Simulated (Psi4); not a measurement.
## Frequency calculation of BF (part 1 of 2)

BF (13768-60-0), computed with HF/6-311+G**, RHF (Psi4 1.11).

The geometry was optimised with hf/6-311+G**.

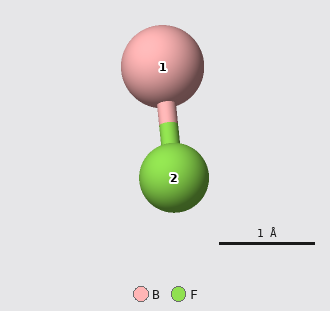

The structure (ball-and-stick view, seen at an oblique angle; atoms are numbered from 1 in the order of the input).

### Input file (bf.inp)
```
memory 1600 MB

molecule system {
  0 1
  B      0.000000     0.000000    -0.006587
  F      0.000000     0.000000     1.248207
  units angstrom
  symmetry c1
}

set basis 6-311+G**
set puream true
set scf_type pk
set df_basis_scf def2-universal-jfit
set rotational_symmetry_number 1

frequencies('hf')
```

Launched with:
```bash
psi4 bf.inp bf.out -n 1
```

### The program's output
```
Psi4 1.11 release

gradient() will perform analytic gradient computation.

   => Loading Basis Set <=

    Name: 6-311+G**
    Role: ORBITAL
    Keyword: BASIS

         ---------------------------------------------------------
                                   SCF
                              RHF Reference
                        1 Threads,   1525 MiB Core
         ---------------------------------------------------------

  ==> Geometry <==

    Molecular point group: c1
    Full point group: C_inf_v

    Geometry (in Angstrom), charge = 0, multiplicity = 1:

       Center              X                  Y                   Z               Mass
    ------------   -----------------  -----------------  -----------------  -----------------
         B            0.000000000000     0.000000000000    -0.794431946715    11.009305360000
         F            0.000000000000     0.000000000000     0.460362053285    18.998403162730

  Running in c1 symmetry.

  Rotational constants: A = ************  B =      1.53606  C =      1.53606 [cm^-1]
  Rotational constants: A = ************  B =  46049.84238  C =  46049.84238 [MHz]
  Nuclear repulsion =   18.977596705236078

  Charge       = 0
  Multiplicity = 1
  Electrons    = 14
  Nalpha       = 7
  Nbeta        = 7

  ==> Algorithm <==

  SCF Algorithm Type is PK.
  DIIS enabled.
  MOM disabled.
  Fractional occupation disabled.
  Guess Type is SAD.
  Energy threshold   = 1.00e-08
  Density threshold  = 1.00e-08
  Integral threshold = 1.00e-12

  ==> Primary Basis <==

  Basis Set: 6-311+G**
    Blend: 6-311+G**
    Number of shells: 20
    Number of basis functions: 44
    Number of Cartesian functions: 46
    Spherical Harmonics?: true
    Max angular momentum: 2

  ==> Integral Setup <==

  Using in-core PK algorithm.
   Calculation information:
      Number of atoms:                   2
      Number of AO shells:              20
      Number of primitives:             38
      Number of atomic orbitals:        46
      Number of basis functions:        44

      Integral cutoff                 1.00e-12
      Number of threads:                 1

  Performing in-core PK
  Using 981090 doubles for integral storage.
  We computed 22155 shell quartets total.
  Whereas there are 22155 unique shell quartets.

  ==> DiskJK: Disk-Based J/K Matrices <==

    J tasked:                  Yes
    K tasked:                  Yes
    wK tasked:                  No
    Memory [MiB]:             1144
    Schwarz Cutoff:          1E-12

  Minimum eigenvalue in the overlap matrix is 1.6925433846E-03.
  Reciprocal condition number of the overlap matrix is 3.7755521667E-04.
    Using symmetric orthogonalization.

  ==> Pre-Iterations <==

  SCF Guess: Superposition of Atomic Densities via on-the-fly atomic UHF (no occupation information).

   -------------------------
    Irrep   Nso     Nmo
   -------------------------
     A         44      44
   -------------------------
    Total      44      44
   -------------------------

  ==> Iterations <==

                        Total Energy        Delta E     RMS |[F,P]|

   @RHF iter SAD:  -123.39711241631450   -1.23397e+02   0.00000e+00
   @RHF iter   1:  -124.11952620063774   -7.22414e-01   5.73216e-03 DIIS/ADIIS
   @RHF iter   2:  -124.13162364454561   -1.20974e-02   3.80644e-03 DIIS/ADIIS
   @RHF iter   3:  -124.13909267516078   -7.46903e-03   2.84743e-04 DIIS/ADIIS
   @RHF iter   4:  -124.13918015974232   -8.74846e-05   4.14419e-05 DIIS
   @RHF iter   5:  -124.13918346694602   -3.30720e-06   1.12020e-05 DIIS
   @RHF iter   6:  -124.13918374561106   -2.78665e-07   2.23974e-06 DIIS
   @RHF iter   7:  -124.13918375458223   -8.97117e-09   3.50894e-07 DIIS
   @RHF iter   8:  -124.13918375489057   -3.08333e-10   4.56604e-08 DIIS
   @RHF iter   9:  -124.13918375489789   -7.31859e-12   6.07269e-09 DIIS
  Energy and wave function converged.

  ==> Post-Iterations <==

    Orbital Energies [Eh]
    ---------------------

    Doubly Occupied:

       1A    -26.385093     2A     -7.716021     3A     -1.709605
       4A     -0.862450     5A     -0.750848     6A     -0.750848
       7A     -0.405810

    Virtual:

       8A      0.054179     9A      0.054179    10A      0.067593
      11A      0.087944    12A      0.146691    13A      0.146691
      14A      0.294396    15A      0.325457    16A      0.337142
      17A      0.337142    18A      0.501245    19A      0.528446
      20A      0.528446    21A      0.581301    22A      0.780910
      23A      1.011751    24A      1.011751    25A      1.181308
      26A      1.181308    27A      1.360538    28A      1.536163
      29A      1.536163    30A      1.703970    31A      2.077576
      32A      2.077576    33A      2.123449    34A      2.302702
      35A      4.147619    36A      4.147619    37A      4.386711
      38A      4.386711    39A      4.825674    40A      6.835741
      41A      6.835741    42A      6.981942    43A     15.222500
      44A     68.669340

    Final Occupation by Irrep:
              A
    DOCC [     7 ]
    NA   [     7 ]
    NB   [     7 ]

  @RHF Final Energy:  -124.13918375489789

   => Energetics <=

    Nuclear Repulsion Energy =             18.9775967052360777
    One-Electron Energy =                -209.0722099483216994
    Two-Electron Energy =                  65.9554294881877468
    Total Energy =                       -124.1391837548978856

Computation Completed

Properties will be evaluated at   0.000000,   0.000000,   0.000000 [a0]

Properties computed using the SCF density matrix

 Multipole Moments:

 ------------------------------------------------------------------------------------
     Multipole            Electronic (a.u.)      Nuclear  (a.u.)        Total (a.u.)
 ------------------------------------------------------------------------------------

 L = 1.  Multiply by 2.5417464519 to convert [e a0] to [Debye]
 Dipole X            :         -0.0000000            0.0000000           -0.0000000
 Dipole Y            :         -0.0000000            0.0000000           -0.0000000
 Dipole Z            :          0.0140905            0.3233298            0.3374203
 Magnitude           :                                                    0.3374203

 ------------------------------------------------------------------------------------

	total time  =          0 seconds =       0.00 minutes

         ------------------------------------------------------------
                                   SCF GRAD
         ------------------------------------------------------------

  ==> Geometry <==

    Molecular point group: c1
    Full point group: C_inf_v

    Geometry (in Angstrom), charge = 0, multiplicity = 1:

       Center              X                  Y                   Z               Mass
    ------------   -----------------  -----------------  -----------------  -----------------
         B            0.000000000000     0.000000000000    -0.794431946715    11.009305360000
         F            0.000000000000     0.000000000000     0.460362053285    18.998403162730

  Nuclear repulsion =   18.977596705236078

  ==> Basis Set <==

  Basis Set: 6-311+G**
    Blend: 6-311+G**
    Number of shells: 20
    Number of basis functions: 44
    Number of Cartesian functions: 46
    Spherical Harmonics?: true
    Max angular momentum: 2

  ==> DirectJKGrad: Integral-Direct SCF Gradients <==

    Gradient:                    1
    J tasked:                  Yes
    K tasked:                  Yes
    wK tasked:                  No
    Integrals threads:           1
    Schwarz Cutoff:          1E-12

  -Total Gradient:
     Atom            X                  Y                   Z
    ------   -----------------  -----------------  -----------------
       1        0.000000000000     0.000000000000    -0.000300623108
       2       -0.000000000000    -0.000000000000     0.000300623108

	total time  =          0 seconds =       0.00 minutes

  Based on options and gradient (rms=1.74E-04), recommend projecting translations and projecting rotations.
hessian() will perform analytic frequency computation.

   => Loading Basis Set <=

    Name: 6-311+G**
    Role: ORBITAL
    Keyword: BASIS

         ---------------------------------------------------------
                                   SCF
                              RHF Reference
                        1 Threads,   1525 MiB Core
         ---------------------------------------------------------

  ==> Geometry <==

    Molecular point group: c1
    Full point group: C_inf_v

    Geometry (in Angstrom), charge = 0, multiplicity = 1:

       Center              X                  Y                   Z               Mass
    ------------   -----------------  -----------------  -----------------  -----------------
         B            0.000000000000     0.000000000000    -0.794431946715    11.009305360000
         F            0.000000000000     0.000000000000     0.460362053285    18.998403162730

  Running in c1 symmetry.

  Rotational constants: A = ************  B =      1.53606  C =      1.53606 [cm^-1]
  Rotational constants: A = ************  B =  46049.84238  C =  46049.84238 [MHz]
  Nuclear repulsion =   18.977596705236081

  Charge       = 0
  Multiplicity = 1
  Electrons    = 14
  Nalpha       = 7
  Nbeta        = 7

  ==> Algorithm <==

  SCF Algorithm Type is PK.
  DIIS enabled.
  MOM disabled.
  Fractional occupation disabled.
  Guess Type is SAD.
  Energy threshold   = 1.00e-08
  Density threshold  = 1.00e-08
  Integral threshold = 1.00e-12

  ==> Primary Basis <==

  Basis Set: 6-311+G**
    Blend: 6-311+G**
    Number of shells: 20
    Number of basis functions: 44
    Number of Cartesian functions: 46
    Spherical Harmonics?: true
    Max angular momentum: 2

  ==> Integral Setup <==

  Using in-core PK algorithm.
   Calculation information:
      Number of atoms:                   2
      Number of AO shells:              20
      Number of primitives:             38
      Number of atomic orbitals:        46
      Number of basis functions:        44

      Integral cutoff                 1.00e-12
      Number of threads:                 1

  Performing in-core PK
  Using 981090 doubles for integral storage.
  We computed 22155 shell quartets total.
  Whereas there are 22155 unique shell quartets.

  ==> DiskJK: Disk-Based J/K Matrices <==

    J tasked:                  Yes
    K tasked:                  Yes
    wK tasked:                  No
    Memory [MiB]:             1144
    Schwarz Cutoff:          1E-12

  Minimum eigenvalue in the overlap matrix is 1.6925433846E-03.
  Reciprocal condition number of the overlap matrix is 3.7755521667E-04.
    Using symmetric orthogonalization.

  ==> Pre-Iterations <==

  SCF Guess: Superposition of Atomic Densities via on-the-fly atomic UHF (no occupation information).

   -------------------------
    Irrep   Nso     Nmo
   -------------------------
     A         44      44
   -------------------------
    Total      44      44
   -------------------------

  ==> Iterations <==

                        Total Energy        Delta E     RMS |[F,P]|

   @RHF iter SAD:  -123.39711241631458   -1.23397e+02   0.00000e+00
   @RHF iter   1:  -124.11952620063767   -7.22414e-01   5.73216e-03 DIIS/ADIIS
   @RHF iter   2:  -124.13162364454558   -1.20974e-02   3.80644e-03 DIIS/ADIIS
   @RHF iter   3:  -124.13909267516074   -7.46903e-03   2.84743e-04 DIIS/ADIIS
   @RHF iter   4:  -124.13918015974235   -8.74846e-05   4.14419e-05 DIIS
   @RHF iter   5:  -124.13918346694592   -3.30720e-06   1.12020e-05 DIIS
   @RHF iter   6:  -124.13918374561122   -2.78665e-07   2.23974e-06 DIIS
   @RHF iter   7:  -124.13918375458215   -8.97093e-09   3.50894e-07 DIIS
   @RHF iter   8:  -124.13918375489047   -3.08319e-10   4.56604e-08 DIIS
   @RHF iter   9:  -124.13918375489791   -7.44649e-12   6.07269e-09 DIIS
  Energy and wave function converged.

  ==> Post-Iterations <==

    Orbital Energies [Eh]
    ---------------------

    Doubly Occupied:

       1A    -26.385093     2A     -7.716021     3A     -1.709605
       4A     -0.862450     5A     -0.750848     6A     -0.750848
       7A     -0.405810

    Virtual:

       8A      0.054179     9A      0.054179    10A      0.067593
      11A      0.087944    12A      0.146691    13A      0.146691
      14A      0.294396    15A      0.325457    16A      0.337142
      17A      0.337142    18A      0.501245    19A      0.528446
      20A      0.528446    21A      0.581301    22A      0.780910
      23A      1.011751    24A      1.011751    25A      1.181308
      26A      1.181308    27A      1.360538    28A      1.536163
      29A      1.536163    30A      1.703970    31A      2.077576
      32A      2.077576    33A      2.123449    34A      2.302702
      35A      4.147619    36A      4.147619    37A      4.386711
      38A      4.386711    39A      4.825674    40A      6.835741
      41A      6.835741    42A      6.981942    43A     15.222500
      44A     68.669340

    Final Occupation by Irrep:
              A
    DOCC [     7 ]
    NA   [     7 ]
    NB   [     7 ]

  @RHF Final Energy:  -124.13918375489791

   => Energetics <=
```

Cost: the Psi4 run behind this (2 atoms in its input) needed 3.6 s of wall time on one thread of Intel Xeon Platinum 8488C (Sapphire Rapids). The host was shared with other jobs.
